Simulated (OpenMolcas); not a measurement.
## Single-point calculation of ZnHO (part 1 of 2)

The run: single-point calculation of ZnHO, multiplicity 2, SMILES [OH][Zn]. Method and program: CASPT2/ANO-RCC-VDZP, DKH2 (OpenMolcas 26.06).

The geometry comes from this level: GFN2-xTB.

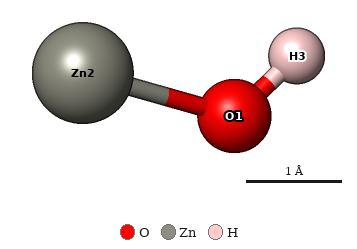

**Figure 1.** The structure (ball-and-stick view, seen at a tilt; atoms are numbered from 1 in the order of the input). Sticks mark near contacts. Bond lengths as drawn: H–O 0.96 Å and O–Zn 1.82 Å.

## Input
```
* HOZn CASPT2
>>> EXPORT MOLCAS_PRINT=2

&GATEWAY
  COORD=input.xyz
  BASIS=ANO-RCC-VDZP
  GROUP=NoSym

&SEWARD

&RASSCF
  FILEORB=$CurrDir/step2.RasOrb
  SPIN=2
  NACTEL=9 0 0
  INACTIVE=15
  RAS2=9
  ORBLISTING=Nothing
  PRWF=0.1

&CASPT2
  IPEA=0
  IMAGINARY=0.2
```

## File input.xyz
```
3

O     -0.289700    -0.355670    -0.206630
Zn     1.237150     0.075360     0.689010
H     -0.947450     0.280310    -0.482380
```

Run as:
```bash
export MOLCAS_MEM=1860
pymolcas step12.input > step12.log
```

## Log
```
--- Start Module: gateway ---

                                              &GATEWAY

                       available to each process: 1.9 GB of memory, 1 thread

++    Symmetry information:
      ---------------------

                    Character Table for C1

                             E
                    a        1  x, y, xy, Rz, z, xz, Ry, yz, Rx, I
--

++    Basis set information:
      ----------------------

      Basis set label: O.ANO-RCC...3S2P1D.

      Electronic valence basis set:
      ------------------
      Associated Effective Charge   8.000000 au
      Associated Actual Charge      8.000000 au
      Nuclear Model: Point charge

      Shell  nPrim  nBasis  Cartesian Spherical Contaminant
         s      14       3        X
         p       9       2        X
         d       4       1                 X

      Basis set label: ZN.ANO-RCC...5S4P2D1F.

      Electronic valence basis set:
      ------------------
      Associated Effective Charge  30.000000 au
      Associated Actual Charge     30.000000 au
      Nuclear Model: Point charge

      Shell  nPrim  nBasis  Cartesian Spherical Contaminant
         s      21       5        X
         p      15       4        X
         d      10       2                 X
         f       6       1                 X

      Basis set label: H.ANO-RCC...2S1P.

      Electronic valence basis set:
      ------------------
      Associated Effective Charge   1.000000 au
      Associated Actual Charge      1.000000 au
      Nuclear Model: Point charge

      Shell  nPrim  nBasis  Cartesian Spherical Contaminant
         s       8       2        X
         p       4       1        X
--

++    Molecular structure info:
      -------------------------

                    ************************************************
                    **** Cartesian Coordinates / bohr, angstrom ****
                    ************************************************

     Center  Label                x              y              z                     x              y              z
        1      O1              -0.547454      -0.672119      -0.390474             -0.289700      -0.355670      -0.206630
        2      ZN2              2.337875       0.142410       1.302040              1.237150       0.075360       0.689010
        3      H3              -1.790421       0.529709      -0.911566             -0.947450       0.280310      -0.482380

                    ***************************************
                    *    InterNuclear Distances / bohr    *
                    ***************************************

               1 O1            2 ZN2           3 H3
    1 O1       0.000000
    2 ZN2      3.442845        0.000000
    3 H3       1.805795        4.700306        0.000000

                    *******************************************
                    *    InterNuclear Distances / angstrom    *
                    *******************************************

               1 O1            2 ZN2           3 H3
    1 O1       0.000000
    2 ZN2      1.821875        0.000000
    3 H3       0.955586        2.487295        0.000000
--

            Nuclear Potential Energy             80.52253560 au

--- Stop Module: gateway /rc=_RC_ALL_IS_WELL_ ---

--- Start Module: seward ---

                                              &SEWARD

                       available to each process: 1.9 GB of memory, 1 thread

               SEWARD will generate:
                  Multipole Moment integrals up to order  2
                  Kinetic Energy integrals
                  Nuclear Attraction integrals (point charge)
                  One-Electron Hamiltonian integrals
                  Velocity integrals
                  Relativistic Douglas-Kroll-Hess integrals:
                    - Parametrization         : EXP
                    - DKH order of Hamiltonian: 2
                    - DKH order of Properties : 0
                         - multipole moment operators
                         - electric potential operators
                         - contact operators
                  Orbital angular momentum around (  1.7162  -0.0137   0.9400 )
                  Velocity quadrupole around (  1.7162  -0.0137   0.9400 )
                  Atomic mean-field integrals
                  Two-Electron Repulsion integrals

                   Integrals are discarded if absolute value <: 1.00E-14
                   Integral cutoff threshold is set to       <: 1.00E-16

            Nuclear Potential Energy             80.52253560 au

      Basis set specifications :
      Symmetry species         a
      Basis functions           53

--- Stop Module: seward /rc=_RC_ALL_IS_WELL_ ---
--- Module seward spent 5 seconds ---

--- Start Module: rasscf ---

                                              &RASSCF

                       available to each process: 1.9 GB of memory, 1 thread

      Header of the ONEINT file:
      --------------------------

      OrdInt status: non-squared

      Cartesian coordinates in angstrom:
      -----------------------------------------------------
      No.  Label        X            Y            Z
      -----------------------------------------------------
       1   O1        -0.28970000  -0.35567000  -0.20663000
       2   ZN2        1.23715000   0.07536000   0.68901000
       3   H3        -0.94745000   0.28031000  -0.48238000
      -----------------------------------------------------
      Nuclear repulsion energy =   80.52253560

++    Wave function specifications:
      -----------------------------

      Number of closed shell electrons          30
      Number of electrons in active shells       9
      Max number of holes in RAS1 space          0
      Max nr of electrons in RAS3 space          0
      Number of inactive orbitals               15
      Number of active orbitals                  9
      Number of secondary orbitals              29
      Spin quantum number                      0.5
      State symmetry                             1
--

++    Orbital specifications:
      -----------------------

      Symmetry species                           1
                                                 a
      Frozen orbitals                            0
      Inactive orbitals                         15
      Active orbitals                            9
      RAS1 orbitals                              0
      RAS2 orbitals                              9
      RAS3 orbitals                              0
      Secondary orbitals                        29
      Deleted orbitals                           0
      Number of basis functions                 53
--

++    CI expansion specifications:
      ----------------------------

      Number of CSFs                          8820
      Number of determinants                 15876
      Number of root(s) required                 1
      Root chosen for geometry opt.              1
      CI root used                               1

      highest root included in the CI            1
      max. size of the explicit Hamiltonian    200
--

++    Optimization specifications:
      ----------------------------

      RASSCF algorithm: Conventional
      Maximum number of macro iterations       200
      Maximum number of SX iterations          100
      Threshold for RASSCF energy            1.000E-08
      Threshold for max MO rotation          1.000E-01
      Threshold for max BLB element          1.000E-04
      Level shift parameter                  5.000E-01
      Make Quasi-Newton update
--

      The MO-coefficients are taken from the file:
      step2.RasOrb
      Title: RASSCF average (pseudo-natural) orbitals

      Total molecular charge    0.00

      ************************************************************************************************************************
      *                                            Wave function control section                                             *
      ************************************************************************************************************************

                                         RASSCF iterations: Energy and convergence statistics
                                         ----------------------------------------------------

          iter iter root      energy       change     param      element    value   shift minimum  type update hh:mm:ss
 Nr of preliminary CI iterations:   4
      Total energies have been shifted. Add                -1000.00 au
        1   1    6    1  -869.83704985    0.00E+00   1.40E-04   16  38 1 -3.53E-04*  0.24   0.00    SX    NO    0:00:00
        2   1    6    1  -869.83705003   -1.77E-07*  1.08E-04   12  40 1  8.15E-05   0.24   0.00    SX    NO    0:00:00
        3   1    5    1  -869.83705005   -1.80E-08* -6.90E-05   16  28 1  2.09E-05   0.24   0.00    SX    NO    0:00:00
        4   6    6    1  -869.83705313   -3.08E-06*  1.10E-04   16  38 1  2.68E-04*  0.24   0.00    SX    NO    0:00:00
        5   3    6    1  -869.83705323   -9.92E-08* -1.11E-04   12  40 1  1.31E-04*  0.24   1.47    QN   YES    0:00:00
        6   4    5    1  -869.83705326   -3.54E-08* -4.17E-05   12  40 1 -9.37E-05   0.24   0.80    QN   YES    0:00:00
        7   3    5    1  -869.83705327   -4.96E-09  -6.76E-05   12  40 1  7.78E-05   0.24   0.70    QN   YES    0:00:00
      Convergence after  7 iterations
        8   1    5    1  -869.83705327   -3.59E-09  -6.76E-05   12  40 1  1.91E-05   0.24   0.70    QN   YES    0:00:00

      ************************************************************************************************************************
                                                      Wave function printout:
                       occupation of active orbitals, and spin coupling of open shells (u,d: Spin up or down)
      ************************************************************************************************************************

      Note: transformation to natural orbitals
      has been made, which may change the order of the CSFs.

      printout of CI-coefficients larger than  0.10 for root  1
      energy=   -1869.837053
      conf/sym  111111111     Coeff  Weight
             1  2222u0000  -0.98733 0.97481

      Natural orbitals and occupation numbers for root  1
      sym 1:   1.990553   1.991250   1.991280   1.978268   1.001440   0.020913   0.008716   0.008675   0.008905

      ************************************************************************************************************************
      *                                                    Final results                                                     *
      ************************************************************************************************************************

++    Final optimization conditions:
      ------------------------------

      Average CI energy                           -1869.83705327
      RASSCF energy for state  1                  -1869.83705327
      Super-CI energy                                -0.00000000
      RASSCF energy change                            0.00000000
      Max change in MO coefficients              -9.012E-05
      Max non-diagonal density matrix element    -6.764E-05
      Maximum BLB matrix element                  1.912E-05
      (orbital pair  12,  40 in symmetry   1)
      Norm of electronic gradient            4.467E-05
--

      Final state energy(ies):
      ------------------------

::    RASSCF root number  1 Total energy:  -1869.83705327
      Von Neumann Entropy (Root   1) =  0.70644
```

Cost: the OpenMolcas run behind this (3 atoms in its input) needed 13 s of wall time on one thread of AMD EPYC 7R43 (Zen 3). The host was shared with other jobs.
